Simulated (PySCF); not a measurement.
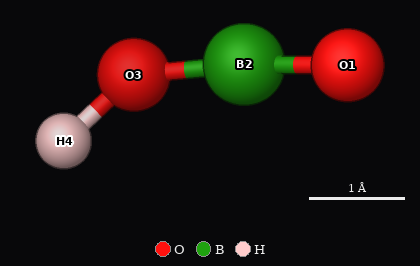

**Figure 1.** The input geometry (ball-and-stick view, seen at a tilt; atoms are numbered from 1 in the order of the input). Bond lengths as drawn: B–O 1.23 to 1.27 Å and H–O 1.02 Å.

## Run report: BHO$_{2}$, geometry relaxation

- system: BHO$_{2}$, SMILES O=BO
- method: HF/cc-pV(T+d)Z, RHF, sfX2C (PySCF 2.14.0)

The atoms were displaced at random from an optimised geometry. Figures and captions count atoms from 1; the log counts them from 0 in places.

Log
```
#|     Arguments passed to driver run_optimizer():      |#
convergence_set           GAU_TIGHT
customengine              <pyscf.geomopt.geometric_solver.PySCFEngine object>
maxiter                   100
----------------------------------------------------------
Custom engine selected.
Bonds will be generated from interatomic distances less than 1.20 times sum of covalent radii
12 internal coordinates being used (instead of 12 Cartesians)
Internal coordinate system (atoms numbered from 1):
Distance 1-2
Distance 2-3
Distance 3-4
Angle 2-3-4
LinearAngleX 1-2-3
LinearAngleY 1-2-3
Translation-X 1-4
Translation-Y 1-4
Translation-Z 1-4
Rotation-A 1-4
Rotation-B 1-4
Rotation-C 1-4
<class 'geometric.internal.Distance'> : 3
<class 'geometric.internal.Angle'> : 1
<class 'geometric.internal.LinearAngle'> : 2
<class 'geometric.internal.TranslationX'> : 1
<class 'geometric.internal.TranslationY'> : 1
<class 'geometric.internal.TranslationZ'> : 1
<class 'geometric.internal.RotationA'> : 1
<class 'geometric.internal.RotationB'> : 1
<class 'geometric.internal.RotationC'> : 1
> ===== Optimization Info: ====
> Job type: Energy minimization
> Maximum number of optimization cycles: 100
> Initial / maximum trust radius (Angstrom): 0.100 / 0.300
> Convergence Criteria:
> Will converge when all 5 criteria are reached:
>  |Delta-E| < 1.00e-06
>  RMS-Grad  < 1.00e-05
>  Max-Grad  < 1.50e-05
>  RMS-Disp  < 4.00e-05
>  Max-Disp  < 6.00e-05
> === End Optimization Info ===

Geometry optimization cycle 1
Cartesian coordinates (Angstrom)
 Atom        New coordinates             dX        dY        dZ
   O  -1.564288   0.575060   0.505092    0.000000  0.000000  0.000000
   B  -0.421914   0.036793   0.372610    0.000000  0.000000  0.000000
   O   0.718221  -0.280348   0.041869    0.000000  0.000000  0.000000
   H   1.242129  -0.400141  -0.820753    0.000000  0.000000  0.000000

WARN: Mole.unit (angstrom) is changed to Bohr

converged SCF energy = -175.229487757391
--------------- sfX2C1eRHF_Scanner gradients ---------------
         x                y                z
0 O    -0.0893427416     0.0530070044    -0.0015223482
1 B     0.1693743472    -0.0861834956    -0.0022753452
2 O    -0.1265780151     0.0437825782     0.0640901541
3 H     0.0465464094    -0.0106060870    -0.0602924608
----------------------------------------------
cycle 1: E = -175.229487757  dE = -175.229  norm(grad) = 0.273634
Step    0 : Gradient = 1.368e-01/1.901e-01 (rms/max) Energy = -175.2294877574
Hessian Eigenvalues: 5.00000e-02 5.00000e-02 5.00000e-02 ... 4.49272e-01 7.63415e-01 9.16008e-01

Geometry optimization cycle 2
Cartesian coordinates (Angstrom)
 Atom        New coordinates             dX        dY        dZ
   O  -1.526895   0.540278   0.520556    0.037393 -0.034782  0.015464
   B  -0.436284   0.087348   0.315532   -0.014370  0.050555 -0.057078
   O   0.746299  -0.305448   0.035401    0.028078 -0.025100 -0.006468
   H   1.191028  -0.390814  -0.772672   -0.051101  0.009327  0.048081
converged SCF energy = -175.254252239048
--------------- sfX2C1eRHF_Scanner gradients ---------------
         x                y                z
0 O    -0.0049788292     0.0071975938    -0.0046184574
1 B     0.0300993635    -0.0206912786     0.0099023889
2 O    -0.0258333053     0.0147452730    -0.0202419000
3 H     0.0007127711    -0.0012515882     0.0149579686
----------------------------------------------
cycle 2: E = -175.254252239  dE = -0.0247645  norm(grad) = 0.0552306
Step    1 : Displace = 6.190e-02/7.718e-02 (rms/max) Trust = 1.000e-01 (=) Grad = 2.762e-02/3.784e-02 (rms/max) E (change) = -175.2542522390 (-2.476e-02) Quality = 1.182
Hessian Eigenvalues: 4.99956e-02 5.00000e-02 5.00000e-02 ... 5.18228e-01 7.49763e-01 8.71146e-01

Geometry optimization cycle 3
Cartesian coordinates (Angstrom)
 Atom        New coordinates             dX        dY        dZ
   O  -1.523284   0.528561   0.523089    0.003611 -0.011718  0.002533
   B  -0.436246   0.112526   0.290328    0.000038  0.025179 -0.025205
   O   0.765154  -0.326092   0.063468    0.018856 -0.020645  0.028067
   H   1.168523  -0.383630  -0.778067   -0.022505  0.007184 -0.005395
converged SCF energy = -175.257296543142
--------------- sfX2C1eRHF_Scanner gradients ---------------
         x                y                z
0 O     0.0116873659    -0.0031451908    -0.0035321094
1 B    -0.0041581078    -0.0012300492     0.0068764119
2 O    -0.0099854117     0.0059909899    -0.0096413454
3 H     0.0024561535    -0.0016157499     0.0062970429
----------------------------------------------
cycle 3: E = -175.257296543  dE = -0.0030443  norm(grad) = 0.0224032
Step    2 : Displace = 2.990e-02/3.922e-02 (rms/max) Trust = 1.414e-01 (+) Grad = 1.120e-02/1.512e-02 (rms/max) E (change) = -175.2572965431 (-3.044e-03) Quality = 1.338
Hessian Eigenvalues: 4.99842e-02 5.00000e-02 5.00000e-02 ... 5.11374e-01 8.05198e-01 8.81806e-01

Geometry optimization cycle 4
Cartesian coordinates (Angstrom)
 Atom        New coordinates             dX        dY        dZ
   O  -1.523060   0.523962   0.513552    0.000224 -0.004599 -0.009537
   B  -0.424134   0.122087   0.277210    0.012111  0.009561 -0.013117
   O   0.788239  -0.344960   0.090873    0.023085 -0.018868  0.027405
   H   1.133104  -0.369725  -0.782817   -0.035420  0.013906 -0.004751
converged SCF energy = -175.258038511112
--------------- sfX2C1eRHF_Scanner gradients ---------------
         x                y                z
0 O    -0.0023401824    -0.0000167689     0.0021390673
1 B     0.0012101033     0.0012225497    -0.0033555571
2 O     0.0018657407    -0.0011867241    -0.0009742228
3 H    -0.0007356616    -0.0000190566     0.0021907125
----------------------------------------------
cycle 4: E = -175.258038511  dE = -0.000741968  norm(grad) = 0.00595401
Step    3 : Displace = 3.012e-02/4.005e-02 (rms/max) Trust = 2.000e-01 (+) Grad = 2.977e-03/3.771e-03 (rms/max) E (change) = -175.2580385111 (-7.420e-04) Quality = 0.905
Hessian Eigenvalues: 4.99899e-02 5.00000e-02 5.00000e-02 ... 5.02038e-01 8.17065e-01 9.02406e-01

Geometry optimization cycle 5
Cartesian coordinates (Angstrom)
 Atom        New coordinates             dX        dY        dZ
   O  -1.521651   0.525578   0.508373    0.001410  0.001616 -0.005179
   B  -0.423680   0.118002   0.284327    0.000455 -0.004085  0.007117
   O   0.788106  -0.344078   0.091537   -0.000133  0.000882  0.000664
   H   1.131373  -0.368137  -0.785419   -0.001731  0.001587 -0.002601
converged SCF energy = -175.258097726974
--------------- sfX2C1eRHF_Scanner gradients ---------------
         x                y                z
0 O     0.0001697459    -0.0004040495     0.0006974703
1 B    -0.0001259624     0.0006521180    -0.0010499172
2 O    -0.0006768927    -0.0000472217     0.0008471425
3 H     0.0006331092    -0.0002008467    -0.0004946956
----------------------------------------------
cycle 5: E = -175.258097727  dE = -5.92159e-05  norm(grad) = 0.00202137
Step    4 : Displace = 5.295e-03/8.180e-03 (rms/max) Trust = 2.828e-01 (+) Grad = 1.011e-03/1.242e-03 (rms/max) E (change) = -175.2580977270 (-5.922e-05) Quality = 1.280
Hessian Eigenvalues: 4.99891e-02 5.00000e-02 5.00000e-02 ... 5.66772e-01 8.28628e-01 9.57232e-01

Geometry optimization cycle 6
Cartesian coordinates (Angstrom)
 Atom        New coordinates             dX        dY        dZ
   O  -1.519966   0.526617   0.502579    0.001685  0.001039 -0.005794
   B  -0.421634   0.114737   0.289481    0.002046 -0.003265  0.005154
   O   0.790454  -0.344902   0.093379    0.002348 -0.000824  0.001842
   H   1.125294  -0.365088  -0.786621   -0.006079  0.003049 -0.001202
converged SCF energy = -175.258114859593
--------------- sfX2C1eRHF_Scanner gradients ---------------
         x                y                z
0 O     0.0005217287    -0.0002109963    -0.0000006671
1 B    -0.0001284288     0.0000638240    -0.0000617778
2 O    -0.0005604805     0.0002006714     0.0001668160
3 H     0.0001671805    -0.0000534990    -0.0001043711
----------------------------------------------
cycle 6: E = -175.25811486  dE = -1.71326e-05  norm(grad) = 0.000874668
Step    5 : Displace = 5.828e-03/6.924e-03 (rms/max) Trust = 3.000e-01 (+) Grad = 4.373e-04/6.183e-04 (rms/max) E (change) = -175.2581148596 (-1.713e-05) Quality = 1.147
Hessian Eigenvalues: 4.99906e-02 4.99999e-02 5.00000e-02 ... 5.67823e-01 8.31106e-01 9.58453e-01

Geometry optimization cycle 7
Cartesian coordinates (Angstrom)
 Atom        New coordinates             dX        dY        dZ
   O  -1.519863   0.526819   0.501357    0.000103  0.000203 -0.001222
   B  -0.421077   0.114286   0.290394    0.000557 -0.000452  0.000913
   O   0.791368  -0.345419   0.094024    0.000914 -0.000517  0.000645
   H   1.123720  -0.364322  -0.786956   -0.001574  0.000766 -0.000336
converged SCF energy = -175.258115781155
--------------- sfX2C1eRHF_Scanner gradients ---------------
         x                y                z
0 O     0.0000045992     0.0000083215     0.0000015054
1 B     0.0001018698    -0.0000578120    -0.0000197159
2 O    -0.0001369332     0.0000515492     0.0000930091
3 H     0.0000304642    -0.0000020586    -0.0000747986
----------------------------------------------
cycle 7: E = -175.258115781  dE = -9.21561e-07  norm(grad) = 0.00022536
Step    6 : Displace = 1.375e-03/1.789e-03 (rms/max) Trust = 3.000e-01 (=) Grad = 1.127e-04/1.734e-04 (rms/max) E (change) = -175.2581157812 (-9.216e-07) Quality = 1.057
Hessian Eigenvalues: 4.99901e-02 4.99996e-02 5.00000e-02 ... 5.64429e-01 7.84414e-01 9.62887e-01

Geometry optimization cycle 8
Cartesian coordinates (Angstrom)
 Atom        New coordinates             dX        dY        dZ
   O  -1.519873   0.526805   0.501337   -0.000011 -0.000014 -0.000019
   B  -0.421065   0.114327   0.290406    0.000012  0.000041  0.000012
   O   0.791438  -0.345478   0.094019    0.000070 -0.000060 -0.000005
   H   1.123649  -0.364290  -0.786944   -0.000072  0.000033  0.000012
converged SCF energy = -175.25811579997
--------------- sfX2C1eRHF_Scanner gradients ---------------
         x                y                z
0 O    -0.0000010840     0.0000026284     0.0000011291
1 B     0.0000271218    -0.0000142615    -0.0000093356
2 O    -0.0000202218     0.0000093418     0.0000050260
3 H    -0.0000058161     0.0000022913     0.0000031806
----------------------------------------------
cycle 8: E = -175.2581158  dE = -1.88158e-08  norm(grad) = 4.00767e-05
Step    7 : Displace = 6.564e-05/8.937e-05 (rms/max) Trust = 3.000e-01 (=) Grad = 2.004e-05/3.203e-05 (rms/max) E (change) = -175.2581158000 (-1.882e-08) Quality = 1.108
Hessian Eigenvalues: 4.99808e-02 4.99993e-02 5.00000e-02 ... 6.04719e-01 6.48217e-01 9.63683e-01

Geometry optimization cycle 9
Cartesian coordinates (Angstrom)
 Atom        New coordinates             dX        dY        dZ
   O  -1.519891   0.526810   0.501351   -0.000018  0.000004  0.000014
   B  -0.421080   0.114348   0.290407   -0.000015  0.000021  0.000000
   O   0.791436  -0.345486   0.094005   -0.000002 -0.000008 -0.000013
   H   1.123684  -0.364307  -0.786945    0.000035 -0.000018 -0.000001
converged SCF energy = -175.258115801002
--------------- sfX2C1eRHF_Scanner gradients ---------------
         x                y                z
0 O    -0.0000025447     0.0000016754     0.0000014658
1 B     0.0000032112    -0.0000026339    -0.0000021476
2 O    -0.0000003793     0.0000009088    -0.0000006788
3 H    -0.0000002872     0.0000000497     0.0000013606
----------------------------------------------
cycle 9: E = -175.258115801  dE = -1.03159e-09  norm(grad) = 6.05466e-06
```

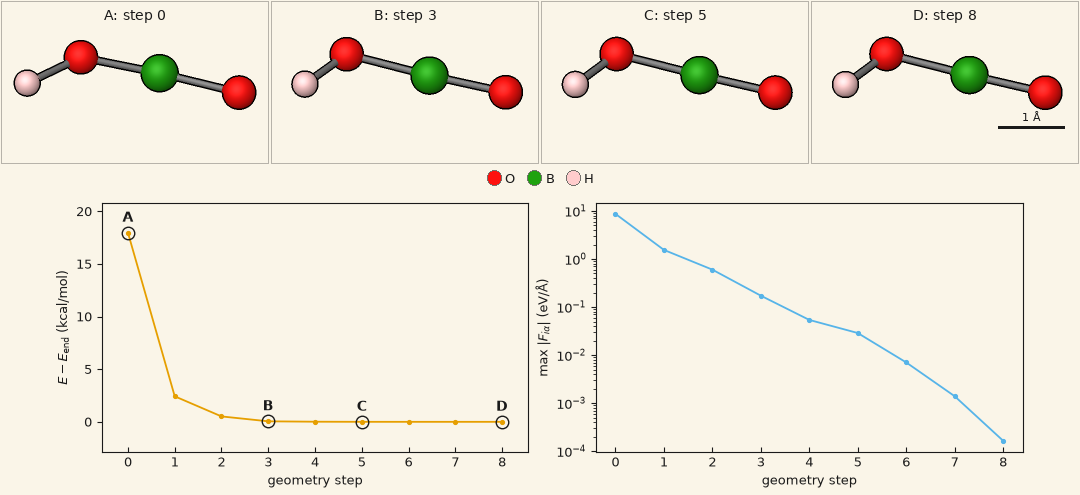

**Figure 2.** Frames of the relaxation (ball-and-stick view, seen at a tilt) above the curves, on which the letters mark them (steps are counted from 0).

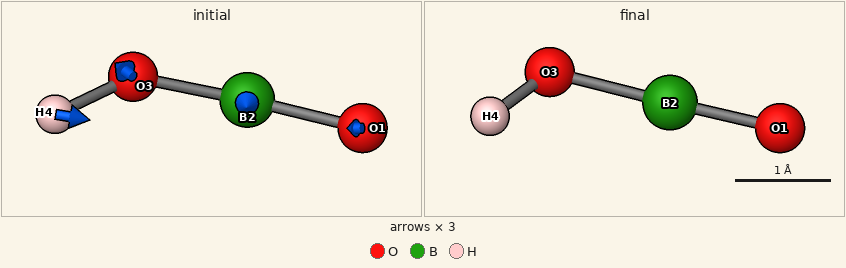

**Figure 3.** Before (left) and after (right) the relaxation, at one scale (ball-and-stick view, seen at a tilt). The blue arrows give the displacements, magnified 3 times. Over 8 geometry steps the energy falls by 18.0 kcal/mol. The largest force component goes from 8.7 to 0.00016 eV/Å. H4 moves most after the best rigid fit: 0.13 Å. Largest moves by element: H 0.13 Å, B 0.11 Å, O 0.11 Å. Among the contacts that change: B2–O3 1.229 → 1.312 Å, O1–B2 1.270 → 1.192 Å, O3–H4 1.016 → 0.942 Å. Among the angles that change: B2–O3–H4 137.5° → 118.2°, O1–B2–O3 166.5° → 178.4°. (Atoms are counted from 1 in the order of the input.)

```
Step    8 : Displace = 2.685e-05/3.736e-05 (rms/max) Trust = 3.000e-01 (=) Grad = 3.027e-06/4.676e-06 (rms/max) E (change) = -175.2581158010 (-1.032e-09) Quality = 1.104
Hessian Eigenvalues: 4.99808e-02 4.99993e-02 5.00000e-02 ... 6.04719e-01 6.48217e-01 9.63683e-01
Converged! =D

converged: True
O          -1.51989150        0.52680955        0.50135084
B          -0.42107985        0.11434758        0.29040653
O           0.79143566       -0.34548604        0.09400540
H           1.12368369       -0.36430709       -0.78694477
converged SCF energy = -175.258115801004
total energy: -175.25811580 hartree
```

Trajectory as extended XYZ (Å, eV, eV/Å), 9 frames, from step=0 to step=8
```
4
Properties=species:S:1:pos:R:3:forces:R:3 step=0 energy=-4768.23727
O    -1.5643    0.5751    0.5051    4.5942  -2.7257   0.0783
B    -0.4219    0.0368    0.3726   -8.7096   4.4317   0.1170
O     0.7182   -0.2803    0.0419    6.5089  -2.2514  -3.2956
H     1.2421   -0.4001   -0.8208   -2.3935   0.5454   3.1004
4
Properties=species:S:1:pos:R:3:forces:R:3 step=1 energy=-4768.91115
O    -1.5269    0.5403    0.5206    0.2560  -0.3701   0.2375
B    -0.4363    0.0873    0.3155   -1.5478   1.0640  -0.5092
O     0.7463   -0.3054    0.0354    1.3284  -0.7582   1.0409
H     1.1910   -0.3908   -0.7727   -0.0367   0.0644  -0.7692
4
Properties=species:S:1:pos:R:3:forces:R:3 step=2 energy=-4768.99399
O    -1.5233    0.5286    0.5231   -0.6010   0.1617   0.1816
B    -0.4362    0.1125    0.2903    0.2138   0.0633  -0.3536
O     0.7652   -0.3261    0.0635    0.5135  -0.3081   0.4958
H     1.1685   -0.3836   -0.7781   -0.1263   0.0831  -0.3238
4
Properties=species:S:1:pos:R:3:forces:R:3 step=3 energy=-4769.01418
O    -1.5231    0.5240    0.5136    0.1203   0.0009  -0.1100
B    -0.4241    0.1221    0.2772   -0.0622  -0.0629   0.1726
O     0.7882   -0.3450    0.0909   -0.0959   0.0610   0.0501
H     1.1331   -0.3697   -0.7828    0.0378   0.0010  -0.1127
4
Properties=species:S:1:pos:R:3:forces:R:3 step=4 energy=-4769.01579
O    -1.5217    0.5256    0.5084   -0.0087   0.0208  -0.0359
B    -0.4237    0.1180    0.2843    0.0065  -0.0335   0.0540
O     0.7881   -0.3441    0.0915    0.0348   0.0024  -0.0436
H     1.1314   -0.3681   -0.7854   -0.0326   0.0103   0.0254
4
Properties=species:S:1:pos:R:3:forces:R:3 step=5 energy=-4769.01626
O    -1.5200    0.5266    0.5026   -0.0268   0.0109   0.0000
B    -0.4216    0.1147    0.2895    0.0066  -0.0033   0.0032
O     0.7905   -0.3449    0.0934    0.0288  -0.0103  -0.0086
H     1.1253   -0.3651   -0.7866   -0.0086   0.0028   0.0054
4
Properties=species:S:1:pos:R:3:forces:R:3 step=6 energy=-4769.01628
O    -1.5199    0.5268    0.5014   -0.0002  -0.0004  -0.0001
B    -0.4211    0.1143    0.2904   -0.0052   0.0030   0.0010
O     0.7914   -0.3454    0.0940    0.0070  -0.0027  -0.0048
H     1.1237   -0.3643   -0.7870   -0.0016   0.0001   0.0038
4
Properties=species:S:1:pos:R:3:forces:R:3 step=7 energy=-4769.01628
O    -1.5199    0.5268    0.5013    0.0001  -0.0001  -0.0001
B    -0.4211    0.1143    0.2904   -0.0014   0.0007   0.0005
O     0.7914   -0.3455    0.0940    0.0010  -0.0005  -0.0003
H     1.1236   -0.3643   -0.7869    0.0003  -0.0001  -0.0002
4
Properties=species:S:1:pos:R:3:forces:R:3 step=8 energy=-4769.01628
O    -1.5199    0.5268    0.5014    0.0001  -0.0001  -0.0001
B    -0.4211    0.1143    0.2904   -0.0002   0.0001   0.0001
O     0.7914   -0.3455    0.0940    0.0000   0.0000   0.0000
H     1.1237   -0.3643   -0.7869    0.0000   0.0000  -0.0001
```

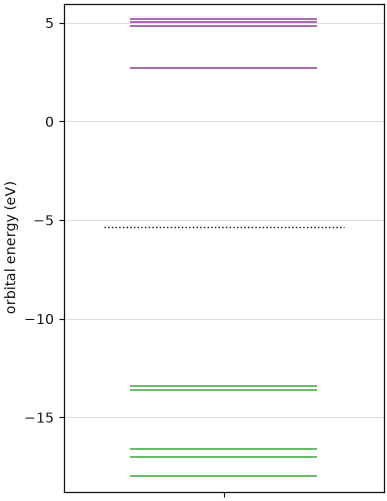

**Figure 4.** Orbital energies near the frontier; the dotted line parts filled from empty levels, and levels within 0.02 eV of each other stand side by side. Highest filled −13.42 eV, lowest empty 2.71 eV, 16.13 eV apart.

This output came from the following input.

Input file (run.py)
```python
# O=BO
from pyscf import gto, scf
from pyscf.geomopt.geometric_solver import kernel as optimise

molecule = gto.M(
    atom='mol.xyz',
    charge=0,
    max_memory=1860,
    verbose=3,
    basis='cc-pv(t+d)z',
)

mf = scf.RHF(molecule)
mf = mf.x2c()
converged, mol_eq = optimise(mf, maxsteps=100, convergence_set='GAU_TIGHT')
print('converged:', converged)
print(mol_eq.tostring())

mf.reset(mol_eq)
molecule = mol_eq
mf.kernel()
e_tot = mf.e_tot
print(f'total energy: {e_tot:.8f} hartree')
```

File mol.xyz
```
4

O     -1.564288     0.575060     0.505092
B     -0.421914     0.036793     0.372610
O      0.718221    -0.280348     0.041869
H      1.242129    -0.400141    -0.820753
```

Command:
```bash
OMP_NUM_THREADS=1 python run.py
```

Key numbers

- outcome: converged
- total energy: −175.258116 hartree
- basis functions: 104
- HOMO: −13.42 eV
- LUMO: 2.71 eV
- dipole moment: 4.10 D
- hardware: 1 thread of Arm Neoverse V1, 24 GiB of memory available, shared host
- wall time: 67 s
- peak memory: 0.27 GiB
